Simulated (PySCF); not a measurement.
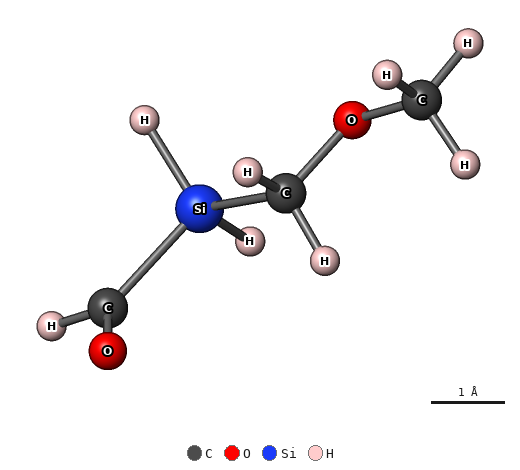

The input geometry (ball-and-stick view, seen at a tilt).

**NMR shielding calculation of C₃H₈O₂Si**

The run: NMR shielding calculation of C₃H₈O₂Si, SMILES COC[SiH2]C=O. Method and program: GIAO X3LYP/cc-pVDZ NMR shielding, non-relativistic, gas phase (PySCF 2.14.0).

The geometry comes from this level: GFN2-xTB. It belongs to a series of runs on one base structure; here: X3LYP/cc-pVDZ; damp 0.3. Figures and captions count atoms from 1; the log counts them from 0 in places.

## The input
```
{"job": {"kind": "nmr", "xc": "X3LYP", "basis": "cc-pVDZ", "pop": false, "scf": {"damp": 0.3}}, "charge": 0, "multiplicity": 1}
C     -2.526717     0.189829     0.546208
O     -1.229989    -0.302100     0.766419
C     -0.281665     0.193196    -0.161092
Si     1.384653    -0.589052     0.313611
C      2.707863     0.059486    -0.927815
O      2.475364     0.823627    -1.829554
H     -3.165239    -0.252837     1.308536
H     -2.893472    -0.091818    -0.449094
H     -2.556163     1.283545     0.632805
H     -0.247249     1.291993    -0.117035
H     -0.581542    -0.069492    -1.186621
H      1.353241    -2.047402     0.190718
H      1.811380    -0.184247     1.654144
H      3.748854    -0.305201    -0.788284
```

The first line tells a small driver script what to run in PySCF; the rest is the geometry in Å.

Run as:
```bash
OMP_NUM_THREADS=1 python <driver script> task.json out
```

## Output
```
damping 0.30 in the first 6 cycles
final grid: 110944 points
cycle   1  E = -558.7173049991  dE =  6.457e-01  |g| = 9.178e-01  |ddm| = 6.772e+00
cycle   2  E = -558.6477976813  dE =  6.951e-02  |g| = 1.102e+00  |ddm| = 2.277e+00
cycle   3  E = -558.5981031171  dE =  4.969e-02  |g| = 1.211e+00  |ddm| = 2.527e+00
cycle   4  E = -558.4233627718  dE =  1.747e-01  |g| = 1.511e+00  |ddm| = 2.949e+00
cycle   5  E = -558.3743763580  dE =  4.899e-02  |g| = 1.596e+00  |ddm| = 3.423e+00
cycle   6  E = -555.4817783128  dE =  2.893e+00  |g| = 3.567e+00  |ddm| = 6.732e+00
cycle   7  E = -552.6061514552  dE =  2.876e+00  |g| = 4.856e+00  |ddm| = 1.294e+01
cycle   8  E = -558.6628444778  dE = -6.057e+00  |g| = 1.024e+00  |ddm| = 9.303e+00
cycle   9  E = -558.8592898170  dE = -1.964e-01  |g| = 3.254e-01  |ddm| = 1.130e+00
cycle  10  E = -558.8817015152  dE = -2.241e-02  |g| = 1.639e-01  |ddm| = 8.384e-01
cycle  11  E = -558.8879541493  dE = -6.253e-03  |g| = 4.273e-02  |ddm| = 3.120e-01
cycle  12  E = -558.8883490525  dE = -3.949e-04  |g| = 1.645e-02  |ddm| = 9.473e-02
cycle  13  E = -558.8883966008  dE = -4.755e-05  |g| = 6.519e-03  |ddm| = 2.081e-02
cycle  14  E = -558.8884042703  dE = -7.669e-06  |g| = 1.878e-03  |ddm| = 8.023e-03
cycle  15  E = -558.8884049359  dE = -6.656e-07  |g| = 4.527e-04  |ddm| = 2.855e-03
cycle  16  E = -558.8884049867  dE = -5.079e-08  |g| = 9.595e-05  |ddm| = 9.084e-04
cycle  17  E = -558.8884049891  dE = -2.453e-09  |g| = 1.030e-05  |ddm| = 2.105e-04
cycle  18  E = -558.8884049892  dE = -2.728e-11  |g| = 4.660e-06  |ddm| = 2.445e-05
converged SCF energy = -558.8884049892

GIAO shielding tensors (ppm)
atom      isotropic    diamagn.    paramagn.     s11        s22        s33       span
  0 C      132.931     242.741    -109.810    103.238    103.767    191.788     88.550
  1 O      332.046     390.858     -58.812    324.930    330.643    340.564     15.634
  2 C      134.268     245.942    -111.674     98.273    108.389    196.141     97.868
  3 Si     466.323     885.982    -419.659    439.294    440.867    518.807     79.513
  4 C      -37.210     249.138    -286.348   -162.269    -57.299    107.938    270.207
  5 O     -537.431     401.290    -938.721  -1541.319   -485.032    414.057   1955.376
  6 H       28.091      28.691      -0.600     24.387     25.729     34.157      9.770
  7 H       28.657      29.868      -1.211     25.198     26.725     34.048      8.850
  8 H       28.655      29.871      -1.216     25.199     26.723     34.044      8.844
  9 H       28.302      33.151      -4.849     25.266     27.025     32.614      7.347
 10 H       28.300      33.142      -4.842     25.263     27.025     32.612      7.350
 11 H       27.587      31.108      -3.521     24.392     26.471     31.898      7.506
 12 H       27.585      31.109      -3.524     24.389     26.468     31.897      7.508
 13 H       19.317      25.087      -5.770     12.988     20.361     24.600     11.611
```

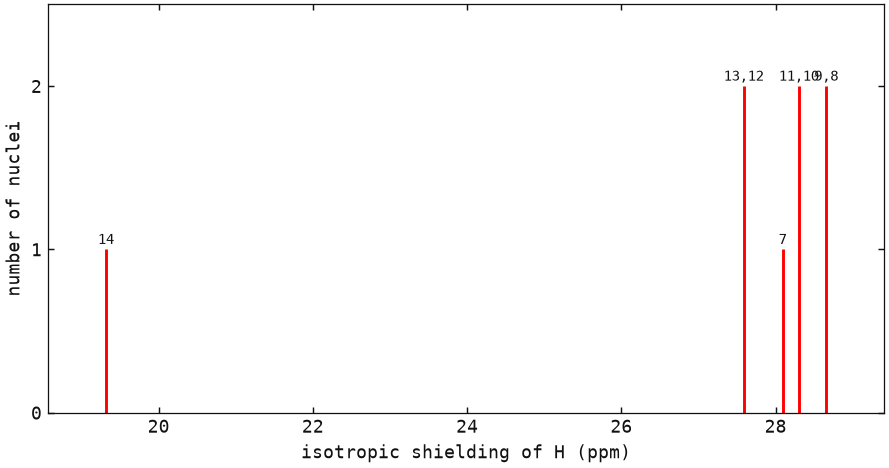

Isotropic shieldings of the hydrogen nuclei in this fixed geometry, labelled by atom number; shielding grows to the right, so chemical shift grows to the left. The least shielded is H14 (19.3 ppm), the most shielded H8 (28.7 ppm).

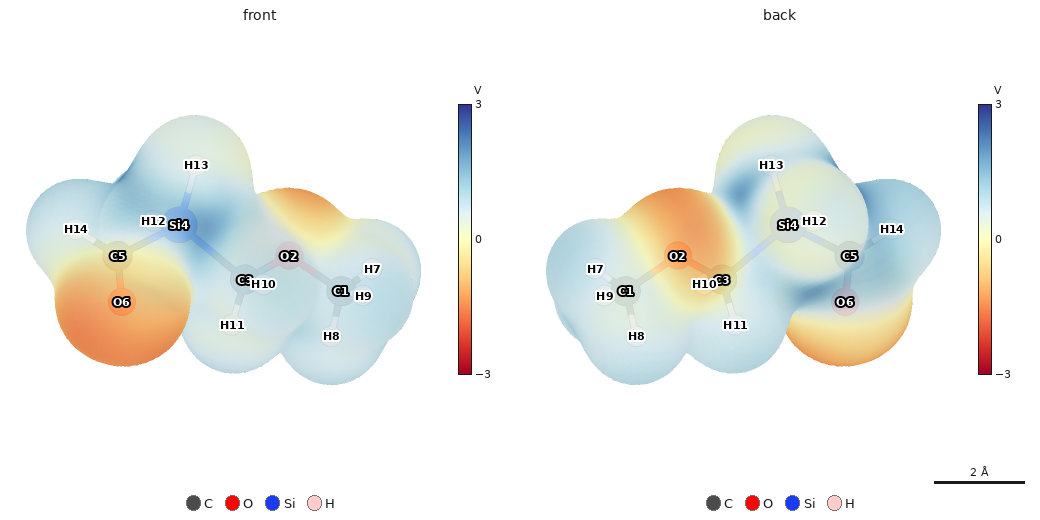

The molecular electrostatic potential painted on the density surface at 0.004 e/bohr³, seen at a tilt and from behind; red is negative and blue positive. Its dipole moment is 1.18 D.

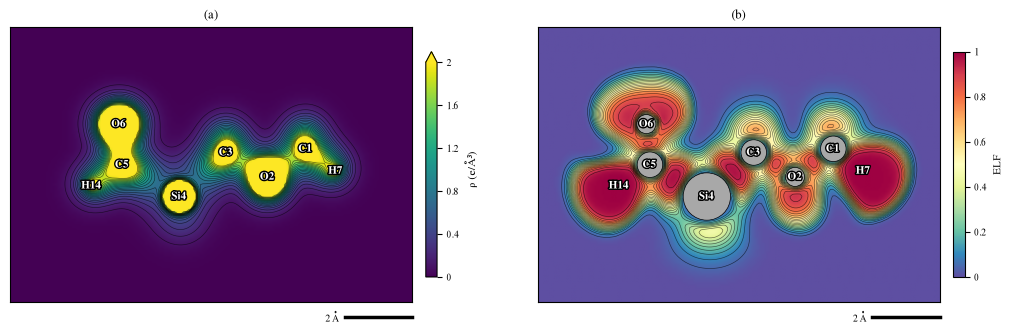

(a) total electron density; (b) electron localisation function on the plane of atoms Si4, C5 and O6. Grey discs, where drawn, cover atomic cores. C–O (1.20 Å): ρ at the midpoint is about 3.3 e/Å³; the ELF peaks at about 0.85 between the atoms; a double or triple bond.

## Summary

```json
{"quantity": "outcome", "value": "converged"}
{"quantity": "total energy", "value": "−558.888405 hartree"}
{"quantity": "HOMO", "value": "−6.51 eV"}
{"quantity": "LUMO", "value": "−1.24 eV"}
{"quantity": "dipole moment", "value": "1.18 D"}
{"quantity": "isotropic shielding, C", "value": "−37.2 to 134.3 ppm"}
{"quantity": "isotropic shielding, O", "value": "−537.4 to 332.0 ppm"}
{"quantity": "isotropic shielding, Si", "value": "466.3 ppm"}
{"quantity": "isotropic shielding, H", "value": "19.3 to 28.7 ppm"}
{"quantity": "hardware", "value": "1 CPU thread, shared host"}
{"quantity": "wall time", "value": "34 s"}
{"quantity": "peak memory", "value": "0.68 GiB"}
```

## Remarks

Settings chosen away from the usual ones: X3LYP/cc-pVDZ; damp 0.3.

Hardware: one thread of Arm Neoverse N1. The machine was shared with other jobs.
